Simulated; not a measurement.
# Metal on semiconductor: SiC/AlN/TiC, part 2 of 5

Is SiC/AlN/TiC a contact for electrons or for holes? The semiconductor is SiC zinc blende(111), undoped, with its far face capped by hydrogen, and the metal is TiC rock salt(111), with AlN wurtzite(0001) between them (whole bilayers). After relaxation the nearest pair at the metal is C–N at 2.32 Å, along the normal. The common net has a side of 3.097 Å, which strains the semiconductor by +0.0 %, the layer between by -1.1 % and the metal by +1.1 %, against typed lattice constants near PBE's. The first steps treat the bulk crystals alone.

PBE DFT, plane waves, PAW files (the session's first sound run).

So far. Step 2 (Layer spacing of the electrode, electrode SiC zinc …): Little changed from the start: no atom moved by 0.005 Å and no cell edge by 0.1 %.

## 3. The strained electrode, electrode TiC rock salt(111)

System of this step: TiC. The structure is trigonal, space group R-3m (No. 166). The conventional cell has a = 3.097 Å, b = 3.097 Å, c = 7.439 Å, α = 90.00°, β = 90.00°, γ = 120.00°. Nearest to Ti lie 6 C at 2.18 Å. C has 6 Ti at 2.18 Å nearest. Farther neighbours are not listed.

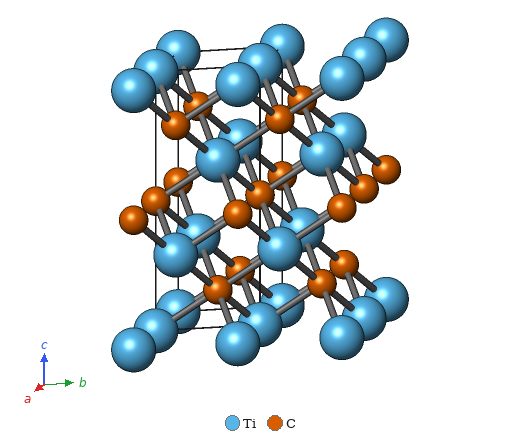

The cell of this step (titanium blue, carbon orange). Bonds to atoms that aren't drawn are left out. 2×2×1 cells are drawn. Some periodic images of atoms are drawn too.

The electrode is held to the junction's net and relaxed along the normal; its spacing is used for the ideal lead layers.

Contents of input.yaml:

```yaml
crystal:
  lattice:
    - [3.097, 0.0, 0.0]
    - [-1.5485, 2.6820806755, 0.0]
    - [0.0, 0.0, 7.4393771811]
  atoms:
    - { symbol: Ti, position: [0.0, 0.0, 0.0] }
    - { symbol: C, position: [0.3333333333, 0.6666666667, 0.1666666667] }
    - { symbol: Ti, position: [0.6666666667, 0.3333333333, 0.3333333333] }
    - { symbol: C, position: [0.0, 0.0, 0.5] }
    - { symbol: Ti, position: [0.3333333333, 0.6666666667, 0.6666666667] }
    - { symbol: C, position: [0.6666666667, 0.3333333333, 0.8333333333] }
kpoints:
  mp_grid: { grid: [12, 12, 4] }
scf:
  occupations: { method: fermi_dirac, width: 0.1 }
  max_iter: 150
hamiltonian:
  xc: pbe
relax:
  f_tol: 0.01
  max_steps: 40
  cell: { fix: [a, b, angles] }
```

Launch:

```bash
$ dft run input.yaml --threads 4 --pin off --max-ram 12288MiB --backend cpu --events-out ev --progress --plain --runs-dir out
```

Numbers of over 12 decimals in the logs are rounded to 6 here.

What it wrote:

```text
[...]
Crystal: 6 atoms, lattice volume = 61.794 Å³
Basis set: ecut = 420 eV, 1213 PW (Γ), exchange–correlation on 48×48×100 points (8 copies of the dense FFT grid, shifted against one another)
Bands: 30, of which v1, the nominal top of the filled ones, is band 24 counted from 1 (23 counted from 0)
Symmetry: 36 space group operations
[...]
k-points: 69 of 576
[...]
SCF iter   1: F=—  HF=-8256.808496 eV  |F-HF|=—  |Δ(HF+E_count)|=         —  Δρ=3.70e-3  dr2=5.68e-3  ethr=1.77e-3  ⟨swp⟩=4.0  Hψ=7788  notcnv=0
[...]
SCF iter   6: F=-8256.807477 eV  HF=-8256.807477 eV  |F-HF|=1.93e-9  |Δ(HF+E_count)|=   3.77e-9  Δρ=7.69e-6  dr2=2.36e-8  ethr=2.08e-10  ⟨swp⟩=4.0  Hψ=6134  notcnv=0
SCF 1 converged in 6 iterations: F = -8256.807477 eV  dr2 = 2.36e-8
[...]
relax step   1: F+E_penalty+E_count = -8256.80747747 eV  Δ(F+E_penalty+E_count) = +0.000e0 eV  max|allowed force component| = 5.917e-26 eV/Å  Δτ_max = 0.0000 Å  P = -3.075 GPa  Ω = 61.794 Å³  fix = [a, b, alpha, beta, gamma]  reactions: a -5.191, b -5.191 GPa  (6 SCF iters, dr2 threshold 1.00e-7 eV, accepted)
Crystal: 6 atoms, lattice volume = 61.998 Å³
[...]
SCF iter   4: F=-8256.807657 eV  HF=-8256.807657 eV  |F-HF|=1.47e-7  |Δ(HF+E_count)|=   8.55e-7  Δρ=2.99e-5  dr2=4.21e-7  ethr=1.25e-9  ⟨swp⟩=3.0  Hψ=7256  notcnv=0
SCF 2 converged in 4 iterations: F = -8256.807657 eV  dr2 = 4.21e-7
relax step   2: F+E_penalty+E_count = -8256.80765689 eV  Δ(F+E_penalty+E_count) = -1.794e-4 eV  max|allowed force component| = 1.104e-25 eV/Å  Δτ_max = 0.0000 Å  P = -3.861 GPa  Ω = 61.998 Å³  energy of the carried Pulay correction = -3.352e-4 eV  fix = [a, b, alpha, beta, gamma]  reactions: a -5.620, b -5.620 GPa  (4 SCF iters, dr2 threshold 6.00e-7 eV, accepted)
Crystal: 6 atoms, lattice volume = 61.952 Å³
[...]
SCF iter   3: F=-8256.807784 eV  HF=-8256.807784 eV  |F-HF|=3.26e-8  |Δ(HF+E_count)|=   1.52e-7  Δρ=2.23e-5  dr2=1.60e-7  ethr=6.14e-10  ⟨swp⟩=4.0  Hψ=6231  notcnv=0
SCF 3 converged in 3 iterations: F = -8256.807784 eV  dr2 = 1.60e-7
relax step   3: F+E_penalty+E_count = -8256.80778402 eV  Δ(F+E_penalty+E_count) = -1.271e-4 eV  max|allowed force component| = 1.174e-25 eV/Å  Δτ_max = 0.0000 Å  P = -3.683 GPa  Ω = 61.952 Å³  energy of the carried Pulay correction = -2.586e-4 eV  fix = [a, b, alpha, beta, gamma]  reactions: a -5.523, b -5.523 GPa  (3 SCF iters, dr2 threshold 2.95e-7 eV, accepted)
[...]
SCF iter   5: F=-8256.808040 eV  HF=-8256.808040 eV  |F-HF|=1.27e-11  |Δ(HF+E_count)|=  4.55e-11  Δρ=2.56e-7  dr2=3.65e-11  ethr=1.00e-12  ⟨swp⟩=4.0  Hψ=6459  notcnv=0
SCF 4 converged in 5 iterations: F = -8256.808040 eV  dr2 = 3.65e-11
relax step   4: F+E_penalty+E_count = -8256.80804003 eV  Δ(F+E_penalty+E_count) = -2.560e-4 eV  max|allowed force component| = 6.763e-26 eV/Å  Δτ_max = 0.0000 Å  P = -3.678 GPa  Ω = 61.952 Å³  fix = [a, b, alpha, beta, gamma]  reactions: a -5.521, b -5.521 GPa  stress off target by 7.76e-3 GPa on what of the cell is left free  SCF on the basis re-selected at this cell (its energy is not comparable with the rows above)  (5 SCF iters)
[...]
SCF converged after 5 iterations
Free energy (F): -8256.808040 eV
[...]
Internal energy: -8256.777541 eV  (E = F + TS)
E sigma→0 (E₀):  -8256.792790 eV
Entropy (-TS):   -0.030499 eV (-5.083 meV/atom)
Fermi energy:    14.437172 eV
[...]
--- Stress (GPa, compression-positive) ---
       -5.520567       0.000000       0.000000
        0.000000      -5.520567      -0.000000
        0.000000      -0.000000       0.007763
  P = ⅓ Tr σ = -3.6778 GPa (-36.778 kbar)
--- Relaxed structure (3 steps of the walk, 3 accepted, 1 SCFs on fresh bases) ---
[...]
cell:  # Å, volume = 61.9516 Å³
    - [3.097000, 0, 0]
    - [-1.548500, 2.682081, 0]
    - [0, 0, 7.458290]
  atoms:
    - { symbol: Ti, position: [0, 0, 0] }
    - { symbol: C, position: [0.333333, 0.666667, 0.166667] }
    - { symbol: Ti, position: [0.666667, 0.333333, 0.333333] }
    - { symbol: C, position: [0, 0, 0.500000] }
    - { symbol: Ti, position: [0.333333, 0.666667, 0.666667] }
    - { symbol: C, position: [0.666667, 0.333333, 0.833333] }
```

Wall time 3.2 s (4 threads of Intel Xeon Platinum 8559C (Emerald Rapids), shared host); peak memory 0.48 GiB.

The steps of the relaxation:

```csv
step,energy less that of the first step (eV),largest force component (eV/Å),pressure (GPa),volume (Å³)
1,0.0000,0.0000,-3.08,61.79
2,-0.0002,0.0000,-3.86,62.00
3,-0.0003,0.0000,-3.68,61.95
4*,-0.0006,0.0000,-3.68,61.95
```

Relaxation steps marked * repeat the geometry before them on a plane-wave basis chosen anew for their cell, so energy and pressure can jump there.

The run keeps the 36 symmetry operations that it works with, so distortions that break them were not tested.

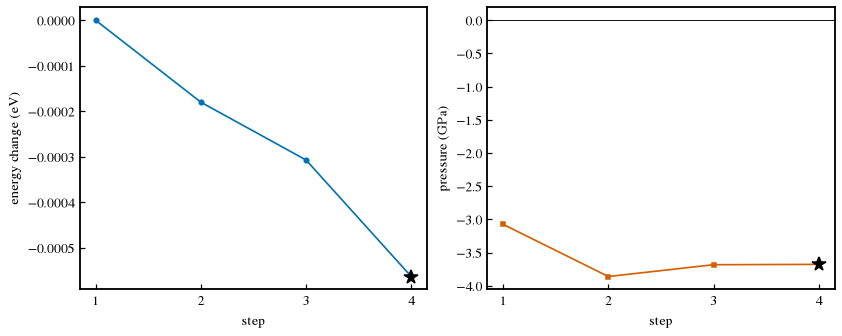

Energy and pressure along the relaxation. Stars mark steps on a basis chosen anew.

```csv
"conventional cell, symmetrised",before,after,change
a (Å),3.097,3.097,-0.0 %
b (Å),3.097,3.097,-0.0 %
c (Å),7.439,7.458,+0.3 %
volume (Å³/atom),10.30,10.33,+0.3 %
```

Final coordinates:

```cif
data_structure
_symmetry_space_group_name_H-M 'P 1'
_symmetry_Int_Tables_number 1
_cell_length_a 3.0970
_cell_length_b 3.0970
_cell_length_c 7.4583
_cell_angle_alpha 90.000
_cell_angle_beta 90.000
_cell_angle_gamma 120.000
_cell_volume 61.95
loop_
_atom_site_label
_atom_site_type_symbol
_atom_site_fract_x
_atom_site_fract_y
_atom_site_fract_z
_atom_site_occupancy
Ti1 Ti 0.00000 0.00000 0.00000 1
C2 C 0.33333 0.66667 0.16667 1
Ti3 Ti 0.66667 0.33333 0.33333 1
C4 C 0.00000 0.00000 0.50000 1
Ti5 Ti 0.33333 0.66667 0.66667 1
C6 C 0.66667 0.33333 0.83333 1
```

Numbers from this step:

- free energy: -8256.8080 eV
- Fermi energy: 14.44 eV
- pressure: -3.678 GPa

The cell grew by 0.3 % in volume.

(Part 2 of 5 ends here.)

[Logs are printed without paths, hosts, clocks, repeated set-up lines and the standing remarks that a program may print on its own settings, such as how far it seeks lower states.]

[Hosts, paths, dates, database ids (printed as entryN), source tags and the programs' standing remarks are cut or masked in the printed files.]
